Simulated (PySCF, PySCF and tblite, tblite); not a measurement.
# C7H12O: conformers and averaged spectra, part 2 of 4

PySCF and tblite. Atoms count from 0. The steps go on from the part before.

### Step 8. Shieldings, conformer 1: PBE0/pcSseg-1

What the job is given:

```
{"job": {"xc": "PBE0", "basis": "pcSseg-1", "kind": "nmr", "pop": true}, "charge": 0, "multiplicity": 1}
C      3.144019     0.240062     0.639505
C      2.117168     0.341088    -0.202887
C      0.677354     0.240399     0.189735
C      0.070133    -1.112714    -0.190488
C     -1.424796    -1.136101     0.109631
C     -2.105338     0.073636    -0.520221
C     -1.375200     1.346216    -0.122082
O     -0.011695     1.292436    -0.451356
H      2.988133     0.111416     1.716228
H      4.178580     0.281663     0.289249
H      2.288908     0.480566    -1.277488
H      0.590552     0.361694     1.291863
H      0.601244    -1.913617     0.347351
H      0.241070    -1.276376    -1.268699
H     -1.575863    -1.109887     1.204332
H     -1.878550    -2.075126    -0.245189
H     -3.164091     0.138341    -0.220684
H     -2.083144    -0.016548    -1.619777
H     -1.495845     1.519262     0.969263
H     -1.787789     2.224271    -0.641320
```

Standard output:

```text
coarse grid: 16128 points
cycle   1  E = -348.5691770860  dE =  9.715e-01  |g| = 5.997e-01  |ddm| = 3.873e+00
cycle   2  E = -348.5180952642  dE =  5.108e-02  |g| = 8.133e-01  |ddm| = 1.304e+00
cycle   3  E = -348.6443476775  dE = -1.263e-01  |g| = 1.041e-01  |ddm| = 8.591e-01
cycle   4  E = -348.6462395402  dE = -1.892e-03  |g| = 3.558e-02  |ddm| = 1.035e-01
cycle   5  E = -348.6465125518  dE = -2.730e-04  |g| = 1.064e-02  |ddm| = 3.480e-02
cycle   6  E = -348.6465342049  dE = -2.165e-05  |g| = 4.710e-03  |ddm| = 1.137e-02
cycle   7  E = -348.6465396212  dE = -5.416e-06  |g| = 6.653e-04  |ddm| = 3.968e-03
final grid: 154128 points
cycle   8  E = -348.7078789915  dE = -4.894e-05  |g| = 1.240e-02  |ddm| = 4.029e-02
cycle   9  E = -348.7078505628  dE =  2.843e-05  |g| = 1.758e-02  |ddm| = 2.132e-02
cycle  10  E = -348.7079109679  dE = -6.041e-05  |g| = 1.551e-03  |ddm| = 1.289e-02
cycle  11  E = -348.7079114909  dE = -5.230e-07  |g| = 2.482e-04  |ddm| = 1.574e-03
cycle  12  E = -348.7079115026  dE = -1.166e-08  |g| = 8.767e-05  |ddm| = 3.031e-04
cycle  13  E = -348.7079115041  dE = -1.473e-09  |g| = 3.730e-05  |ddm| = 1.019e-04
cycle  14  E = -348.7079115044  dE = -3.273e-10  |g| = 1.042e-05  |ddm| = 3.782e-05
converged SCF energy = -348.7079115044

GIAO shielding tensors (ppm)
atom      isotropic    diamagn.    paramagn.     s11        s22        s33       span
  0 C       63.178     253.769    -190.592    -49.454     79.823    159.164    208.617
  1 C       33.144     254.083    -220.940    -88.977     44.897    143.510    232.487
  2 C      102.183     244.729    -142.545     82.080     98.798    125.673     43.593
  3 C      149.235     249.610    -100.375    137.879    149.339    160.488     22.609
  4 C      158.539     246.990     -88.450    153.391    159.576    162.651      9.260
  5 C      156.753     248.629     -91.876    147.453    156.694    166.113     18.660
  6 C      115.702     243.021    -127.319     92.188    101.914    153.005     60.816
  7 O      268.250     398.109    -129.859    230.382    254.596    319.774     89.392
  8 H       25.917      30.990      -5.074     22.399     24.895     30.456      8.058
  9 H       26.027      27.224      -1.197     23.261     24.930     29.890      6.629
 10 H       25.166      30.636      -5.470     22.717     24.164     28.615      5.898
 11 H       27.912      33.245      -5.333     25.170     26.381     32.186      7.016
 12 H       30.149      31.798      -1.649     25.962     28.950     35.534      9.572
 13 H       30.025      32.034      -2.010     26.481     29.120     34.474      7.993
 14 H       29.901      30.929      -1.028     26.354     28.043     35.306      8.952
 15 H       29.564      29.477       0.087     24.924     27.170     36.597     11.673
 16 H       30.171      28.734       1.437     26.138     27.424     36.951     10.813
 17 H       29.837      30.028      -0.191     26.467     27.501     35.544      9.078
 18 H       28.004      29.823      -1.818     23.286     27.368     33.360     10.074
 19 H       27.363      28.386      -1.024     22.744     26.438     32.906     10.162
```

It took 20 s on 1 thread of AMD EPYC 9R45, shared host; peak memory 1.3 GiB.

Key values: HOMO -7.12 eV, LUMO 0.25 eV; dipole 1.50 D.

The fields below are evaluated on a grid from the run's orbitals.

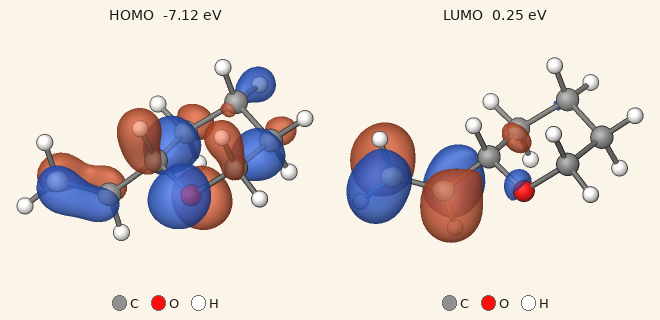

Frontier orbitals at PBE0/pcSseg-1; each surface holds 70 % of the orbital's density, blue and red mark the sign.

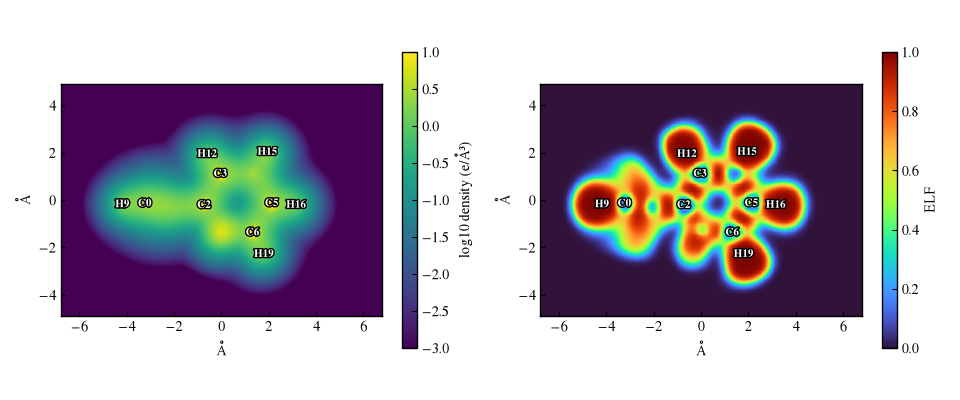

Density (left) and ELF (right) in a plane through or near 10 of the atoms.

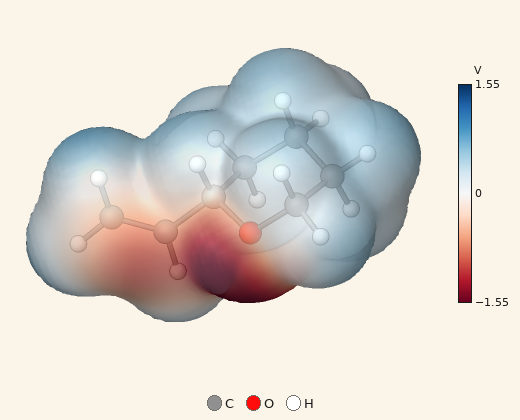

Electrostatic potential on the surface of density 0.002 e/bohr³; red is low, blue high. It runs from -1.55 V near O7 to 0.68 V near H8.

### Step 9. Single-point energy, conformer 1: PBE0/def2-TZVP

Changed since step 8:

```diff
@@ -1,2 +1,2 @@
-{"job": {"xc": "PBE0", "basis": "pcSseg-1", "kind": "nmr", "pop": true}, "charge": 0, "multiplicity": 1}
+{"job": {"xc": "PBE0", "basis": "def2-TZVP", "kind": "sp"}, "charge": 0, "multiplicity": 1}
 C      3.144019     0.240062     0.639505
```

Standard output:

```text
coarse grid: 16128 points
cycle   1  E = -348.8070955295  dE =  9.579e-01  |g| = 6.274e-01  |ddm| = 3.170e+00
cycle   2  E = -348.7394625962  dE =  6.763e-02  |g| = 8.816e-01  |ddm| = 1.826e+00
cycle   3  E = -348.8881115293  dE = -1.486e-01  |g| = 1.186e-01  |ddm| = 1.344e+00
cycle   4  E = -348.8905222062  dE = -2.411e-03  |g| = 4.337e-02  |ddm| = 1.180e-01
cycle   5  E = -348.8909220525  dE = -3.998e-04  |g| = 1.278e-02  |ddm| = 4.004e-02
cycle   6  E = -348.8909548382  dE = -3.279e-05  |g| = 5.017e-03  |ddm| = 1.195e-02
cycle   7  E = -348.8909608388  dE = -6.001e-06  |g| = 7.829e-04  |ddm| = 3.907e-03
final grid: 154128 points
cycle   8  E = -348.8761333487  dE = -1.116e-04  |g| = 1.231e-02  |ddm| = 1.278e-01
cycle   9  E = -348.8761057055  dE =  2.764e-05  |g| = 1.729e-02  |ddm| = 2.278e-02
cycle  10  E = -348.8761639170  dE = -5.821e-05  |g| = 1.754e-03  |ddm| = 1.213e-02
cycle  11  E = -348.8761645235  dE = -6.065e-07  |g| = 3.909e-04  |ddm| = 2.069e-03
cycle  12  E = -348.8761645560  dE = -3.256e-08  |g| = 1.168e-04  |ddm| = 5.952e-04
cycle  13  E = -348.8761645588  dE = -2.746e-09  |g| = 3.937e-05  |ddm| = 1.509e-04
cycle  14  E = -348.8761645592  dE = -3.719e-10  |g| = 9.324e-06  |ddm| = 3.880e-05
converged SCF energy = -348.8761645592
```

Wall time 16 s (1 thread of AMD EPYC 9R45, shared host); peak memory 1.2 GiB.

In short: HOMO -7.11 eV, LUMO 0.20 eV; dipole 1.45 D.

### Step 10. Shieldings, conformer 2: PBE0/pcSseg-1

What the job is given:

```
{"job": {"xc": "PBE0", "basis": "pcSseg-1", "kind": "nmr", "pop": false}, "charge": 0, "multiplicity": 1}
C      2.895929    -0.288576     0.555072
C      2.168286     0.123570    -0.481112
C      0.685623    -0.038134    -0.598123
C     -0.026620     1.306825    -0.767936
C     -1.537218     1.110097    -0.828231
C     -2.003057     0.275149     0.359076
C     -1.178291    -0.998177     0.455118
O      0.196278    -0.723796     0.525457
H      2.420327    -0.798880     1.396242
H      3.976928    -0.131715     0.586894
H      2.643697     0.634200    -1.327439
H      0.477014    -0.644853    -1.510688
H      0.345491     1.813409    -1.673094
H      0.241739     1.940294     0.094619
H     -1.799252     0.587557    -1.766456
H     -2.056042     2.081393    -0.856142
H     -3.073003     0.023740     0.277048
H     -1.873895     0.849612     1.292313
H     -1.390852    -1.648040    -0.420983
H     -1.429503    -1.571976     1.359663
```

Standard output:

```text
coarse grid: 16128 points
cycle   1  E = -348.5682616293  dE =  9.913e-01  |g| = 6.090e-01  |ddm| = 3.874e+00
cycle   2  E = -348.5075480586  dE =  6.071e-02  |g| = 8.460e-01  |ddm| = 1.394e+00
cycle   3  E = -348.6461621306  dE = -1.386e-01  |g| = 1.041e-01  |ddm| = 9.291e-01
cycle   4  E = -348.6480608762  dE = -1.899e-03  |g| = 3.644e-02  |ddm| = 1.046e-01
cycle   5  E = -348.6483521419  dE = -2.913e-04  |g| = 1.036e-02  |ddm| = 3.575e-02
cycle   6  E = -348.6483725062  dE = -2.036e-05  |g| = 4.627e-03  |ddm| = 1.158e-02
cycle   7  E = -348.6483778383  dE = -5.332e-06  |g| = 6.174e-04  |ddm| = 4.017e-03
final grid: 154128 points
cycle   8  E = -348.7091643158  dE = -4.736e-05  |g| = 1.188e-02  |ddm| = 3.810e-02
cycle   9  E = -348.7091401392  dE =  2.418e-05  |g| = 1.663e-02  |ddm| = 1.979e-02
cycle  10  E = -348.7091931847  dE = -5.305e-05  |g| = 1.536e-03  |ddm| = 1.214e-02
cycle  11  E = -348.7091936989  dE = -5.142e-07  |g| = 2.738e-04  |ddm| = 1.689e-03
cycle  12  E = -348.7091937121  dE = -1.329e-08  |g| = 1.213e-04  |ddm| = 3.272e-04
cycle  13  E = -348.7091937154  dE = -3.208e-09  |g| = 4.304e-05  |ddm| = 1.246e-04
cycle  14  E = -348.7091937158  dE = -4.411e-10  |g| = 9.529e-06  |ddm| = 4.289e-05
converged SCF energy = -348.7091937158

GIAO shielding tensors (ppm)
atom      isotropic    diamagn.    paramagn.     s11        s22        s33       span
  0 C       64.074     253.295    -189.221    -51.950     69.726    174.445    226.396
  1 C       37.524     256.879    -219.355    -85.239     55.252    142.561    227.800
  2 C      106.726     244.565    -137.838     87.541    102.871    129.767     42.226
  3 C      150.098     249.942     -99.844    138.691    152.199    159.403     20.713
  4 C      158.164     246.979     -88.814    153.639    158.672    162.183      8.545
  5 C      156.351     248.746     -92.395    147.415    156.907    164.730     17.316
  6 C      115.012     242.818    -127.807     91.491    100.325    153.218     61.727
  7 O      274.304     399.850    -125.546    229.146    273.484    320.282     91.136
  8 H       25.484      31.806      -6.322     22.303     23.246     30.903      8.599
  9 H       25.899      27.026      -1.127     23.202     25.114     29.381      6.179
 10 H       25.380      30.001      -4.621     23.319     24.571     28.251      4.933
 11 H       27.745      31.708      -3.963     25.363     25.871     31.999      6.636
 12 H       29.933      31.280      -1.347     25.352     28.663     35.783     10.432
 13 H       30.206      31.850      -1.644     26.721     29.283     34.614      7.893
 14 H       29.922      30.425      -0.503     26.261     28.008     35.497      9.235
 15 H       29.541      29.018       0.523     24.747     27.228     36.647     11.900
 16 H       30.124      28.897       1.227     25.949     27.491     36.932     10.983
 17 H       29.791      30.457      -0.665     26.360     27.598     35.416      9.057
 18 H       27.919      30.014      -2.094     23.155     27.283     33.320     10.165
 19 H       27.280      29.234      -1.953     22.471     26.580     32.790     10.320
```

Wall time 15 s (1 thread of AMD EPYC 9R45, shared host); peak memory 1.1 GiB.

This run: HOMO -7.08 eV, LUMO 0.52 eV; dipole 1.63 D.

### Step 11. Single-point energy, conformer 2: PBE0/def2-TZVP

Changed since step 10:

```diff
@@ -1,2 +1,2 @@
-{"job": {"xc": "PBE0", "basis": "pcSseg-1", "kind": "nmr", "pop": false}, "charge": 0, "multiplicity": 1}
+{"job": {"xc": "PBE0", "basis": "def2-TZVP", "kind": "sp"}, "charge": 0, "multiplicity": 1}
 C      2.895929    -0.288576     0.555072
```

Standard output:

```text
coarse grid: 16128 points
cycle   1  E = -348.8057212723  dE =  9.785e-01  |g| = 6.384e-01  |ddm| = 3.165e+00
cycle   2  E = -348.7262473734  dE =  7.947e-02  |g| = 9.182e-01  |ddm| = 1.862e+00
cycle   3  E = -348.8901246315  dE = -1.639e-01  |g| = 1.158e-01  |ddm| = 1.384e+00
cycle   4  E = -348.8924158425  dE = -2.291e-03  |g| = 4.282e-02  |ddm| = 1.202e-01
cycle   5  E = -348.8928122806  dE = -3.964e-04  |g| = 1.078e-02  |ddm| = 3.901e-02
cycle   6  E = -348.8928344745  dE = -2.219e-05  |g| = 4.336e-03  |ddm| = 1.204e-02
cycle   7  E = -348.8928390642  dE = -4.590e-06  |g| = 8.043e-04  |ddm| = 3.461e-03
final grid: 154128 points
cycle   8  E = -348.8769392673  dE = -1.078e-04  |g| = 1.172e-02  |ddm| = 1.168e-01
cycle   9  E = -348.8769169305  dE =  2.234e-05  |g| = 1.612e-02  |ddm| = 2.011e-02
cycle  10  E = -348.8769665771  dE = -4.965e-05  |g| = 1.644e-03  |ddm| = 1.133e-02
cycle  11  E = -348.8769671022  dE = -5.251e-07  |g| = 4.171e-04  |ddm| = 2.113e-03
cycle  12  E = -348.8769671385  dE = -3.636e-08  |g| = 1.364e-04  |ddm| = 5.992e-04
cycle  13  E = -348.8769671422  dE = -3.722e-09  |g| = 5.174e-05  |ddm| = 1.456e-04
cycle  14  E = -348.8769671429  dE = -6.363e-10  |g| = 1.132e-05  |ddm| = 4.577e-05
converged SCF energy = -348.8769671429
```

Wall time 16 s (1 thread of AMD EPYC 9R45, shared host); peak memory 1.2 GiB.

This run: HOMO -7.07 eV, LUMO 0.45 eV; dipole 1.61 D.

### Step 12. Shieldings, conformer 3: PBE0/pcSseg-1

What the job is given:

```
{"job": {"xc": "PBE0", "basis": "pcSseg-1", "kind": "nmr", "pop": false}, "charge": 0, "multiplicity": 1}
C      2.548474     0.480967    -0.489759
C      1.761344    -0.546179    -0.172992
C      0.654611    -0.501197     0.853340
C     -0.550113    -1.363591     0.463762
C     -1.380783    -0.695244    -0.624059
C     -1.754519     0.711643    -0.174348
C     -0.500136     1.479512     0.205940
O      0.263243     0.811796     1.187458
H      2.407111     1.458603    -0.019121
H      3.358103     0.376437    -1.216525
H      1.929753    -1.523465    -0.642957
H      1.073542    -0.912642     1.789757
H     -1.173952    -1.505228     1.361960
H     -0.203732    -2.362337     0.152619
H     -2.279029    -1.292545    -0.847595
H     -0.796160    -0.639236    -1.560117
H     -2.426970     0.656105     0.699345
H     -2.293928     1.257570    -0.965439
H     -0.747504     2.460974     0.637342
H      0.105496     1.658734    -0.703395
```

Standard output:

```text
coarse grid: 16128 points
cycle   1  E = -348.5655904076  dE =  9.680e-01  |g| = 6.030e-01  |ddm| = 3.878e+00
cycle   2  E = -348.5133257582  dE =  5.226e-02  |g| = 8.182e-01  |ddm| = 1.377e+00
cycle   3  E = -348.6418287663  dE = -1.285e-01  |g| = 1.019e-01  |ddm| = 9.080e-01
cycle   4  E = -348.6435942694  dE = -1.766e-03  |g| = 3.747e-02  |ddm| = 1.043e-01
cycle   5  E = -348.6438995546  dE = -3.053e-04  |g| = 1.050e-02  |ddm| = 3.903e-02
cycle   6  E = -348.6439195883  dE = -2.003e-05  |g| = 4.719e-03  |ddm| = 1.213e-02
cycle   7  E = -348.6439251679  dE = -5.580e-06  |g| = 6.493e-04  |ddm| = 4.071e-03
final grid: 154128 points
cycle   8  E = -348.7056101010  dE = -4.614e-05  |g| = 1.262e-02  |ddm| = 3.479e-02
cycle   9  E = -348.7055792669  dE =  3.083e-05  |g| = 1.812e-02  |ddm| = 2.265e-02
cycle  10  E = -348.7056430564  dE = -6.379e-05  |g| = 1.586e-03  |ddm| = 1.402e-02
cycle  11  E = -348.7056435921  dE = -5.357e-07  |g| = 3.171e-04  |ddm| = 1.687e-03
cycle  12  E = -348.7056436112  dE = -1.907e-08  |g| = 1.323e-04  |ddm| = 3.470e-04
cycle  13  E = -348.7056436151  dE = -3.923e-09  |g| = 4.824e-05  |ddm| = 1.447e-04
cycle  14  E = -348.7056436156  dE = -5.465e-10  |g| = 9.514e-06  |ddm| = 5.237e-05
converged SCF energy = -348.7056436156

GIAO shielding tensors (ppm)
atom      isotropic    diamagn.    paramagn.     s11        s22        s33       span
  0 C       59.291     253.698    -194.407    -63.060     69.898    171.036    234.096
  1 C       38.267     258.298    -220.031    -83.108     58.930    138.980    222.089
  2 C      111.217     242.733    -131.516     94.986    100.966    137.699     42.713
  3 C      151.726     249.641     -97.915    138.833    153.565    162.779     23.945
  4 C      163.023     247.117     -84.094    155.519    165.145    168.406     12.886
  5 C      155.396     248.427     -93.031    148.320    155.368    162.500     14.181
  6 C      123.969     244.734    -120.765    102.118    113.776    156.013     53.895
  7 O      296.131     397.243    -101.112    258.011    295.112    335.271     77.259
  8 H       25.439      31.010      -5.571     21.579     24.119     30.619      9.040
  9 H       25.554      28.037      -2.482     22.293     25.020     29.350      7.058
 10 H       25.628      31.461      -5.833     23.117     24.968     28.798      5.681
 11 H       26.896      29.889      -2.993     24.392     24.524     31.773      7.381
 12 H       29.528      31.057      -1.529     26.165     27.449     34.970      8.805
 13 H       29.962      31.067      -1.105     26.394     27.486     36.005      9.611
 14 H       29.879      29.517       0.362     25.063     27.351     37.221     12.158
 15 H       29.859      31.001      -1.142     26.633     28.470     34.475      7.843
 16 H       29.732      29.994      -0.261     26.009     27.738     35.450      9.440
 17 H       30.119      29.447       0.672     26.198     27.323     36.836     10.639
 18 H       27.898      29.306      -1.408     23.102     26.782     33.810     10.709
 19 H       27.495      31.446      -3.951     22.564     28.361     31.561      8.997
```

Wall time 15 s (1 thread of AMD EPYC 9R45, shared host); peak memory 1.1 GiB.

Key values: HOMO -7.29 eV, LUMO 0.19 eV; dipole 1.43 D.

### Step 13. Single-point energy, conformer 3: PBE0/def2-TZVP

Changed since step 12:

```diff
@@ -1,2 +1,2 @@
-{"job": {"xc": "PBE0", "basis": "pcSseg-1", "kind": "nmr", "pop": false}, "charge": 0, "multiplicity": 1}
+{"job": {"xc": "PBE0", "basis": "def2-TZVP", "kind": "sp"}, "charge": 0, "multiplicity": 1}
 C      2.548474     0.480967    -0.489759
```

Standard output:

```text
coarse grid: 16128 points
cycle   1  E = -348.8015182932  dE =  9.559e-01  |g| = 6.332e-01  |ddm| = 3.191e+00
cycle   2  E = -348.7326879552  dE =  6.883e-02  |g| = 8.875e-01  |ddm| = 1.777e+00
cycle   3  E = -348.8844297625  dE = -1.517e-01  |g| = 1.125e-01  |ddm| = 1.302e+00
cycle   4  E = -348.8865250257  dE = -2.095e-03  |g| = 4.324e-02  |ddm| = 1.103e-01
cycle   5  E = -348.8869232992  dE = -3.983e-04  |g| = 1.162e-02  |ddm| = 3.901e-02
cycle   6  E = -348.8869487334  dE = -2.543e-05  |g| = 4.379e-03  |ddm| = 1.303e-02
cycle   7  E = -348.8869533969  dE = -4.664e-06  |g| = 8.375e-04  |ddm| = 3.572e-03
final grid: 154128 points
cycle   8  E = -348.8724925239  dE = -1.087e-04  |g| = 1.247e-02  |ddm| = 1.349e-01
cycle   9  E = -348.8724634980  dE =  2.903e-05  |g| = 1.768e-02  |ddm| = 2.245e-02
cycle  10  E = -348.8725236528  dE = -6.015e-05  |g| = 1.681e-03  |ddm| = 1.203e-02
cycle  11  E = -348.8725241813  dE = -5.284e-07  |g| = 4.709e-04  |ddm| = 2.049e-03
cycle  12  E = -348.8725242274  dE = -4.613e-08  |g| = 1.509e-04  |ddm| = 6.164e-04
cycle  13  E = -348.8725242321  dE = -4.749e-09  |g| = 6.021e-05  |ddm| = 1.832e-04
cycle  14  E = -348.8725242330  dE = -8.814e-10  |g| = 1.322e-05  |ddm| = 5.812e-05
converged SCF energy = -348.8725242330
```

It took 17 s on 1 thread of AMD EPYC 9R45, shared host; peak memory 1.2 GiB.

Key values: HOMO -7.26 eV, LUMO 0.11 eV; dipole 1.38 D.

### Step 14. Shieldings, conformer 4: PBE0/pcSseg-1

What the job is given:

```
{"job": {"xc": "PBE0", "basis": "pcSseg-1", "kind": "nmr", "pop": false}, "charge": 0, "multiplicity": 1}
C      3.007068    -0.074896    -0.054415
C      1.717635    -0.084817     0.283903
C      0.598240    -0.318275    -0.695401
C     -0.300818     0.910693    -0.875656
C     -1.211172     1.125908     0.328251
C     -1.970964    -0.160371     0.630043
C     -0.999226    -1.321436     0.766353
O     -0.173325    -1.460449    -0.363136
H      3.325810    -0.256535    -1.086814
H      3.794136     0.115396     0.680163
H      1.443564     0.100684     1.329120
H      1.055006    -0.564748    -1.666921
H     -0.923061     0.742316    -1.771054
H      0.323191     1.796219    -1.074133
H     -1.906359     1.959146     0.139055
H     -0.613015     1.418499     1.209598
H     -2.670521    -0.377851    -0.195572
H     -2.572027    -0.066862     1.549179
H     -1.534873    -2.277190     0.867793
H     -0.394439    -1.194751     1.687693
```

Standard output:

```text
coarse grid: 16128 points
cycle   1  E = -348.5644561298  dE =  9.595e-01  |g| = 6.015e-01  |ddm| = 3.879e+00
cycle   2  E = -348.5157152398  dE =  4.874e-02  |g| = 8.083e-01  |ddm| = 1.297e+00
cycle   3  E = -348.6398359673  dE = -1.241e-01  |g| = 1.066e-01  |ddm| = 8.454e-01
cycle   4  E = -348.6418332569  dE = -1.997e-03  |g| = 3.422e-02  |ddm| = 1.046e-01
cycle   5  E = -348.6420955640  dE = -2.623e-04  |g| = 7.979e-03  |ddm| = 3.457e-02
cycle   6  E = -348.6421073458  dE = -1.178e-05  |g| = 3.144e-03  |ddm| = 8.715e-03
cycle   7  E = -348.6421097017  dE = -2.356e-06  |g| = 6.566e-04  |ddm| = 2.792e-03
final grid: 154128 points
cycle   8  E = -348.7037837304  dE = -4.976e-05  |g| = 1.278e-02  |ddm| = 4.137e-02
cycle   9  E = -348.7037493372  dE =  3.439e-05  |g| = 1.868e-02  |ddm| = 2.353e-02
cycle  10  E = -348.7038177197  dE = -6.838e-05  |g| = 1.684e-03  |ddm| = 1.449e-02
cycle  11  E = -348.7038183427  dE = -6.230e-07  |g| = 3.101e-04  |ddm| = 1.682e-03
cycle  12  E = -348.7038183607  dE = -1.799e-08  |g| = 1.375e-04  |ddm| = 3.220e-04
cycle  13  E = -348.7038183648  dE = -4.156e-09  |g| = 4.907e-05  |ddm| = 1.463e-04
cycle  14  E = -348.7038183654  dE = -5.501e-10  |g| = 1.074e-05  |ddm| = 5.483e-05
converged SCF energy = -348.7038183654

GIAO shielding tensors (ppm)
atom      isotropic    diamagn.    paramagn.     s11        s22        s33       span
  0 C       60.157     252.714    -192.556    -51.487     76.477    155.482    206.969
  1 C       40.418     258.437    -218.019    -92.241     41.563    171.933    264.174
  2 C      107.549     242.700    -135.152     88.100    101.941    132.605     44.505
  3 C      151.318     248.761     -97.443    138.061    152.450    163.442     25.382
  4 C      163.320     247.311     -83.991    154.793    166.265    168.900     14.107
  5 C      155.798     248.265     -92.467    147.769    155.490    164.136     16.367
  6 C      122.443     243.556    -121.114    100.490    112.300    154.539     54.049
  7 O      275.115     396.930    -121.815    218.215    279.725    327.406    109.191
  8 H       25.853      30.244      -4.391     22.269     25.071     30.218      7.949
  9 H       25.855      28.276      -2.421     22.974     24.711     29.881      6.907
 10 H       24.266      32.211      -7.946     20.317     22.695     29.785      9.468
 11 H       27.398      32.388      -4.990     24.815     25.793     31.585      6.770
 12 H       29.463      31.299      -1.836     25.480     27.985     34.923      9.443
 13 H       30.045      31.096      -1.050     26.386     28.271     35.480      9.094
 14 H       29.809      29.436       0.373     25.132     27.299     36.997     11.865
 15 H       29.701      31.034      -1.333     26.265     28.115     34.723      8.458
 16 H       29.710      29.615       0.094     26.138     27.575     35.416      9.278
 17 H       30.060      28.920       1.139     26.226     27.280     36.673     10.447
 18 H       27.714      28.316      -0.602     23.027     26.644     33.470     10.443
 19 H       27.549      30.138      -2.589     23.502     26.691     32.453      8.951
```

Wall time 15 s (1 thread of AMD EPYC 9R45, shared host); peak memory 1.3 GiB.

In short: HOMO -7.16 eV, LUMO 0.15 eV; dipole 1.49 D.

(Continued in part 3 of 4.)
